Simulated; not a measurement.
GaH$_{7}$OSi

```yaml
atoms:
  - { symbol: Ga, position_ang: [-0.4610, -0.5138, -1.0152] }
  - { symbol: O, position_ang: [0.1563, 1.5956, -0.9289] }
  - { symbol: H, position_ang: [0.6799, -0.9405, -2.0226] }
  - { symbol: H, position_ang: [-1.9246, -0.3300, -1.5536] }
  - { symbol: H, position_ang: [0.5046, 1.7573, -0.0436] }
  - { symbol: Si, position_ang: [-0.0548, -0.8298, 1.3538] }
  - { symbol: H, position_ang: [0.8751, 1.7616, -1.5474] }
  - { symbol: H, position_ang: [0.9409, -1.8866, 1.6922] }
  - { symbol: H, position_ang: [-1.2601, -1.0682, 2.1973] }
  - { symbol: H, position_ang: [0.5435, 0.4546, 1.8680] }
```

The product side of a reaction path; geometry: PBE0-D4/def2-TZVP.

All numbers below come from RKS PBE0-D4/def2-TZVPP.

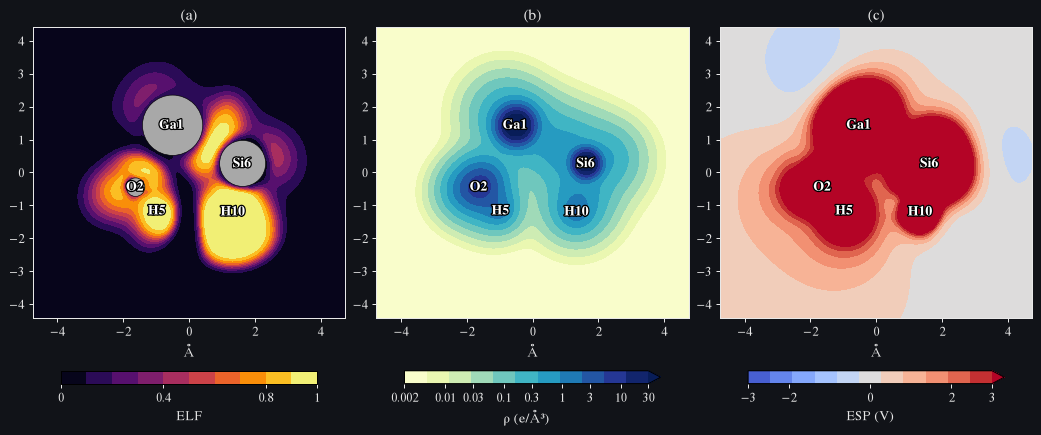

Figure 1. (a) ELF; (b) total electron density; (c) electrostatic potential on the plane of atoms Ga1, Si6 and H10. Grey discs cover the atomic cores in the ELF map.

What does the map show?

- Atoms in the plane: Ga, O, H and Si.
- Ga–O (2.20 Å): the density is about 0.34 e/Å³ at the midpoint; the ELF peaks at about 0.90 in the valence shell of O, 0.6 Å from its nucleus, and is about 0.20 at the midpoint.
- Ga–Si (2.42 Å): ρ at the midpoint is about 0.53 e/Å³; the ELF peaks at about 0.95 between the atoms, as expected for a covalent bond.
- O–H (0.97 Å): the density is about 3.8 e/Å³ at the midpoint; the ELF climbs to about 1 towards the hydrogen, as it does in any bond to H: a covalent bond by its length.
- Si–H (1.51 Å): ρ is about 0.75 e/Å³ halfway; the ELF climbs to about 1 towards the hydrogen.
- In this plane, outside the dense part of the molecule, the potential is most negative (−0.5 V) near H4, which lies off the plane.

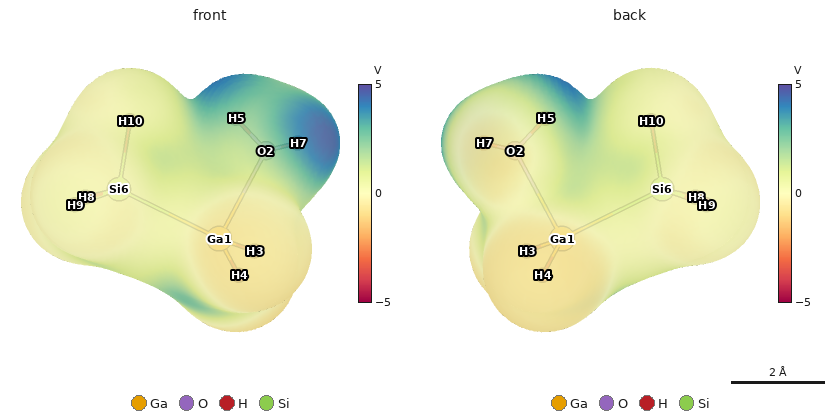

Figure 2. The molecular electrostatic potential painted on the density surface at 0.004 e/bohr³, seen from the front and from behind; red is negative and blue positive.

Where is the surface potential most negative and most positive?

The most negative region (about −0.7 V) lies over O2 and H4, the most positive (about +4.4 V) over H7.

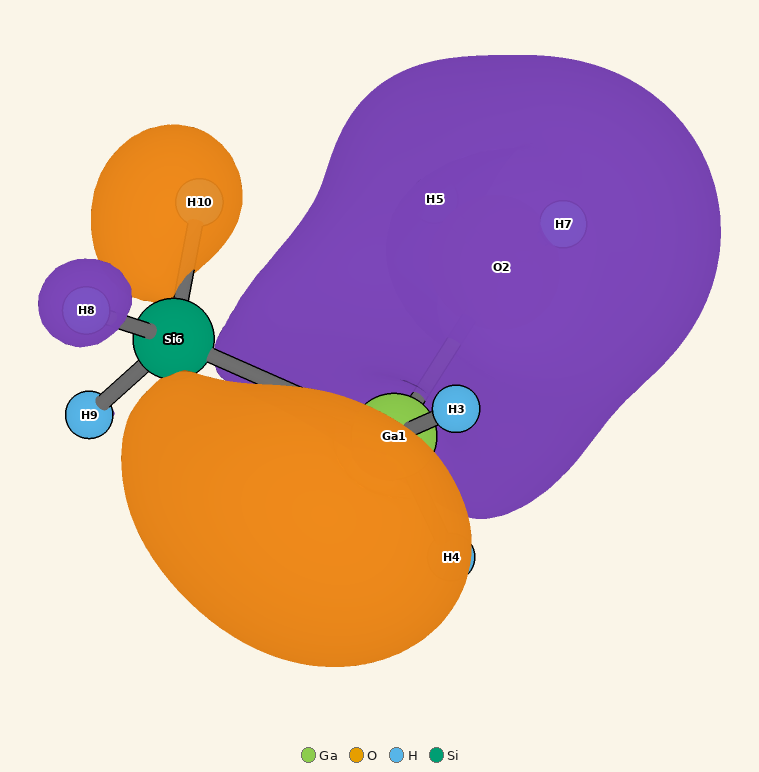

Figure 3. The LUMO at ±0.08 Å⁻³ᐟ² (orange and purple are the two phases), seen at a tilt.

Describe this orbital and give its energy.

Its weight (Hirshfeld) is mainly on Ga1 (about 40 %), H7 (about 15 %), Si6 (about 15 %), O2 (about 10 %) and H5 (about 10 %). Its energy is −0.83 eV.

The PBE0-D4/def2-TZVPP run behind this (10 atoms in its input) took 2 s on 4 threads of Arm Neoverse V2. The command was `dft run in.yaml --threads 4 --pin off --events-out ev --progress --plain --max-ram 9574MiB`. The host was shared, so the time is rough. The program was a development build.
